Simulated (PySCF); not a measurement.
Spin–spin coupling calculation, with input and output: C5H5NO

- system: C5H5NO
- method: wB97X/pcJ-1 indirect spin-spin coupling, non-relativistic, gas phase (PySCF 2.14.0)

Some settings of this run were made unusual or wrong on purpose. The geometry comes from this level: GFN2-xTB.

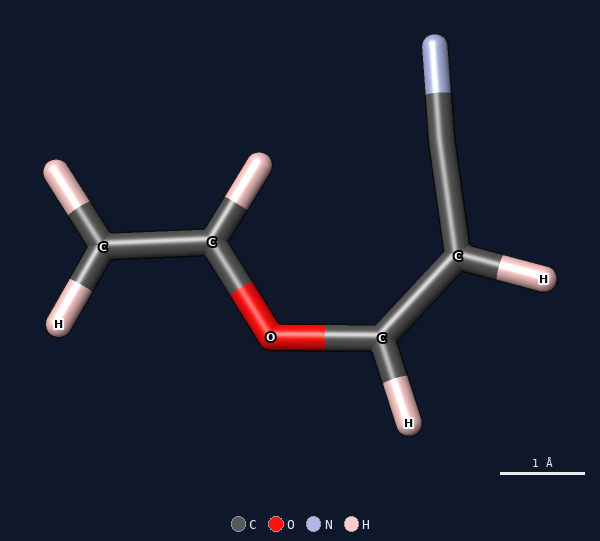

**Figure 1.** The structure as given in the input (stick view, seen on its broad side).

Input
```
{"job": {"kind": "j", "xc": "wB97X", "basis": "pcJ-1", "scf": {"conv": 1e-15, "max_cycle": 92}}, "charge": 0, "multiplicity": 1}
C      2.401450    -0.118166     0.220299
C      1.083293    -0.026906     0.156900
O      0.407403    -0.586686    -0.892476
C     -0.918761    -0.520506    -1.018596
C     -1.868540     0.048471    -0.256611
C     -1.717962     0.762421     0.940120
N     -1.668977     1.357128     1.922930
H      2.964102    -0.627390    -0.541590
H      2.939460     0.315981     1.040408
H      0.492335     0.476669     0.907888
H     -1.217430    -1.039763    -1.922204
H     -2.895174    -0.041938    -0.583094
```

The first line tells a small driver script what to run in PySCF; the rest is the geometry in Å.

Machine: 1 CPU thread, shared host.

Command:
```bash
OMP_NUM_THREADS=1 python <driver script> task.json out
```

Log
```
final grid: 105104 points
cycle   1  E = -323.2423075183  dE =  1.385e+00  |g| = 7.042e-01  |ddm| = 3.109e+00
cycle   2  E = -323.1905708339  dE =  5.174e-02  |g| = 9.245e-01  |ddm| = 1.132e+00
cycle   3  E = -323.3570193137  dE = -1.664e-01  |g| = 9.703e-02  |ddm| = 6.310e-01
cycle   4  E = -323.3585089868  dE = -1.490e-03  |g| = 5.831e-02  |ddm| = 9.232e-02
cycle   5  E = -323.3592231360  dE = -7.141e-04  |g| = 8.099e-03  |ddm| = 4.683e-02
cycle   6  E = -323.3592439363  dE = -2.080e-05  |g| = 3.459e-03  |ddm| = 1.319e-02
cycle   7  E = -323.3592465530  dE = -2.617e-06  |g| = 1.075e-03  |ddm| = 3.707e-03
cycle   8  E = -323.3592470953  dE = -5.422e-07  |g| = 3.114e-04  |ddm| = 1.921e-03
cycle   9  E = -323.3592471355  dE = -4.024e-08  |g| = 1.146e-04  |ddm| = 5.852e-04
cycle  10  E = -323.3592471403  dE = -4.773e-09  |g| = 3.159e-05  |ddm| = 1.713e-04
cycle  11  E = -323.3592471408  dE = -5.318e-10  |g| = 1.524e-05  |ddm| = 7.313e-05
cycle  12  E = -323.3592471409  dE = -8.583e-11  |g| = 4.035e-06  |ddm| = 2.328e-05
cycle  13  E = -323.3592471409  dE = -1.307e-11  |g| = 1.487e-06  |ddm| = 1.007e-05
cycle  14  E = -323.3592471409  dE = -2.160e-12  |g| = 1.033e-06  |ddm| = 3.840e-06
cycle  15  E = -323.3592471409  dE = -7.958e-13  |g| = 2.713e-07  |ddm| = 1.094e-06
cycle  16  E = -323.3592471409  dE =  3.411e-13  |g| = 1.221e-07  |ddm| = 6.196e-07
cycle  17  E = -323.3592471409  dE =  4.547e-13  |g| = 5.086e-08  |ddm| = 2.259e-07
cycle  18  E = -323.3592471409  dE =  6.821e-13  |g| = 2.769e-08  |ddm| = 3.878e-08
cycle  19  E = -323.3592471409  dE =  0.000e+00  |g| = 1.111e-08  |ddm| = 5.138e-08
converged SCF energy = -323.3592471409

Indirect spin-spin couplings (Hz)
  i      j    bonds     total        FC       PSO       DSO        SD
  0 C    1 C    1     83.372    92.393    -9.208     0.187         -
  0 C    2 O    2    -11.411   -12.382     0.952     0.019         -
  0 C    3 C    3      4.550     4.244     0.420    -0.114         -
  0 C    5 C    5     -0.482    -0.440    -0.014    -0.029         -
  0 C    6 N    6     -0.522    -0.133    -0.140     0.014    -0.263
  0 C    7 H    1    142.305   141.306     0.378     0.620         -
  0 C    8 H    1    151.171   150.230     0.361     0.581         -
  0 C    9 H    2      7.606     8.895    -0.791    -0.497         -
  0 C   11 H    5     -0.283    -0.259     0.312    -0.336         -
  1 C    2 O    1     20.289    18.027     2.399    -0.137         -
  1 C    3 C    2     -2.049    -1.774    -0.212    -0.063         -
  1 C    4 C    3      4.518     4.604    -0.092     0.006         -
  1 C    5 C    4      0.641     0.579    -0.016     0.078         -
  1 C    6 N    5     -0.387    -0.531     0.034    -0.003     0.113
  1 C    7 H    2     -7.510    -5.718    -1.335    -0.457         -
  1 C    8 H    2      8.233    10.001    -1.347    -0.420         -
  1 C    9 H    1    170.842   170.192    -0.467     1.117         -
  1 C   10 H    3      8.228     8.353     0.506    -0.631         -
  1 C   11 H    4     -0.167    -0.125     0.327    -0.369         -
  2 O    3 C    1     24.114    18.576     5.670    -0.131         -
  2 O    4 C    2      6.200     3.045     3.122     0.033         -
  2 O    5 C    3     -1.486    -1.404    -0.081    -0.002         -
  2 O    6 N    4      0.282     0.098    -0.298    -0.014     0.496
  2 O    7 H    3     -5.279    -5.600     0.370    -0.049         -
  2 O    8 H    3    -13.229   -13.433    -0.079     0.284         -
  2 O    9 H    2     -0.948    -0.987    -0.126     0.165         -
  2 O   10 H    2    -22.096   -22.534     0.336     0.102         -
  2 O   11 H    3     -3.663    -4.428     0.478     0.287         -
  3 C    4 C    1     81.209    89.175    -8.218     0.252         -
  3 C    5 C    2     -3.069    -3.480     0.411     0.001         -
  3 C    6 N    3     -1.535    -0.992     0.509     0.038    -1.091
  3 C    8 H    4      1.307     1.321     0.374    -0.388         -
  3 C    9 H    3      3.820     4.116    -0.348     0.051         -
  3 C   10 H    1    173.748   173.227    -0.471     0.992         -
  3 C   11 H    2      2.275     3.782    -1.219    -0.288         -
  4 C    5 C    1     87.162    89.110    -2.213     0.264         -
  4 C    6 N    2      2.855     1.358     0.556     0.070     0.872
  4 C    7 H    5     -0.169    -0.110     0.214    -0.273         -
  4 C    8 H    5     -0.388    -0.327     0.164    -0.225         -
  4 C   10 H    2      9.971    11.019    -0.696    -0.352         -
  4 C   11 H    1    155.174   153.695     0.572     0.907         -
  5 C    6 N    1    -24.184   -17.721    -0.271    -0.010    -6.183
  5 C    7 H    6      0.486     0.511     0.171    -0.197         -
  5 C    8 H    6      0.476     0.514     0.034    -0.072         -
  5 C    9 H    5     -0.274    -0.354    -0.724     0.803         -
  5 C   10 H    3     13.068    12.995     0.501    -0.428         -
  5 C   11 H    2     -5.006    -4.789    -0.075    -0.142         -
  6 N   10 H    4      0.169     0.100    -0.204     0.184     0.089
  6 N   11 H    3     -1.476    -1.356    -0.430     0.212     0.097
  7 H    8 H    2     -3.762    -3.992     3.950    -3.719         -
  7 H    9 H    3     11.886    12.344     2.736    -3.194         -
  7 H   11 H    6      0.192     0.295     1.029    -1.132         -
  8 H    9 H    3      6.910     7.248     0.124    -0.462         -
  8 H   10 H    5      0.340     0.447     1.397    -1.504         -
  8 H   11 H    6      0.312     0.411     1.018    -1.117         -
  9 H   10 H    4     -0.684    -0.510     1.916    -2.090         -
 10 H   11 H    3      9.473     9.726    -0.055    -0.198         -
```

Outcome

| quantity | value |
| --- | --- |
| outcome | converged |
| total energy | −323.359247 hartree |
| HOMO | −9.38 eV |
| LUMO | 0.68 eV |
| dipole moment | 3.40 D |
| wall time | 2.2 min |
| peak memory | 1.1 GiB |

Diagnosis

Some settings of this run were drawn to be unusual or wrong. It converged; results that depend on the unusual settings are not reference values.

Hardware used: one thread of AMD EPYC. The machine was shared with other jobs.
